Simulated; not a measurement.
# BClOSi (SMILES O=B[Si]Cl): what the fields show

The calculation's input:

```
crystal:
  periodic: [false, false, false]
  atoms:
    - symbol: B
      position_ang: [-0.626315, -0.712657, 0.676472]
    - symbol: Cl
      position_ang: [1.269038, 1.306725, -0.620673]
    - symbol: O
      position_ang: [-1.165915, -1.767950, 0.460503]
    - symbol: Si
      position_ang: [0.231172, 1.096012, 1.179998]
basis:
  gaussian:
    orbitals: def2-TZVPD
hamiltonian:
  xc: pbe0
output: {forces: true, orbitals: {seedname: orbitals}}
```

Launched as:

```sh
dft run input.yaml --threads 2 --pin off --max-ram 4350MiB --events-out events.jsonl --progress --plain --runs-dir runs
```

Geometry: B3LYP-D4/def2-TZVP.

Method: isolated molecule in a Gaussian basis; Kohn-Sham density functional theory, functional PBE0.

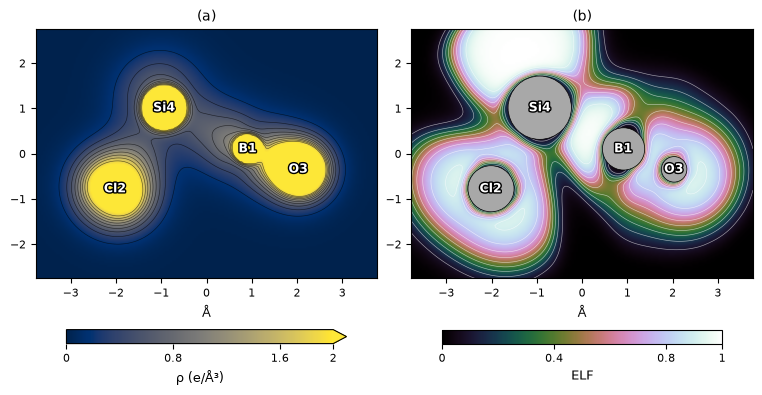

Figure 1. (a) electron density; (b) electron localisation function on the molecular plane. Grey discs cover the atomic cores in the ELF map.

> Describe what can be read from this map.

Atoms in the plane: B, Cl, O and Si.
B–O (1.20 Å): the density is about 3.1 e/Å³ at the midpoint; the ELF peaks at about 0.85 between the atoms (a short, strongly polar bond).
Si–B (2.06 Å): the density is about 0.73 e/Å³ at the midpoint; the ELF peaks at about 1 between the atoms; a shared electron pair.
Si–Cl (2.09 Å): ρ at the midpoint is about 0.84 e/Å³; the ELF peaks at about 0.85 between the atoms (a polar covalent bond).
The ELF also peaks beside Cl2, O3 and Si4, away from the bonds: lone-pair regions.

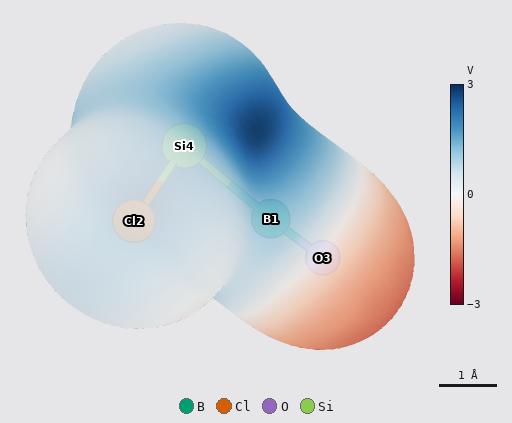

Figure 2. The electrostatic potential painted on the density surface at 0.002 e/bohr³, seen at a tilt; the colour scale runs from red (negative) to blue (positive).

> Which sites attract a positive test charge, and which a negative one?

A positive charge is drawn to the negative regions and a negative charge to the positive ones. The most negative region (about −1.7 V) lies over O3, the most positive (about +2.9 V) over Si4. O3 is a likely acceptor of a hydrogen bond.

> What dipole moment does the calculation give?

Its dipole moment is 2.92 D.

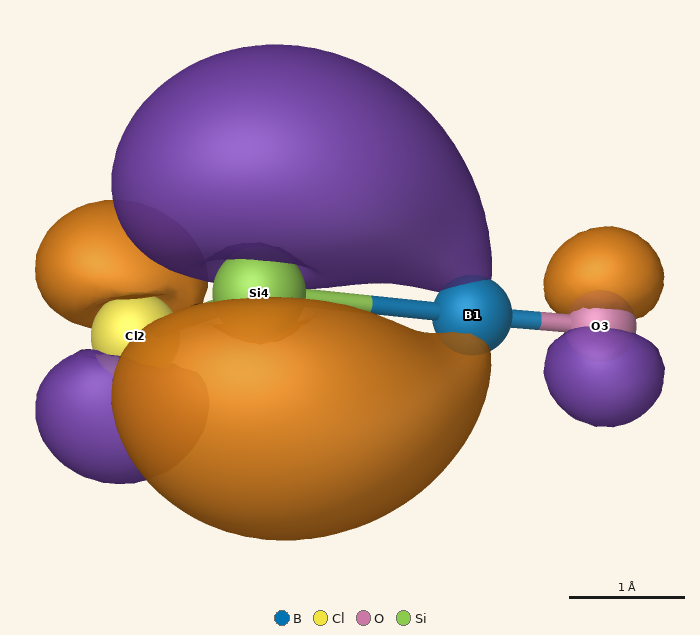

Figure 3. One frontier orbital at ±0.1 Å⁻³ᐟ² (orange and purple are the two phases), seen from one side.

> Which orbital is it: HOMO or LUMO?

The LUMO, at −3.99 eV. Its weight (Hirshfeld) is mainly on Si4 (about 70 %), B1 (about 15 %) and Cl2 (about 10 %); it changes sign across the molecular plane (π type).

Cost: the run behind this (4 atoms in its input) took 2 s of wall time on 2 threads of Intel Xeon 6975P-C (Granite Rapids). The host was shared with other jobs. The program was a development build.
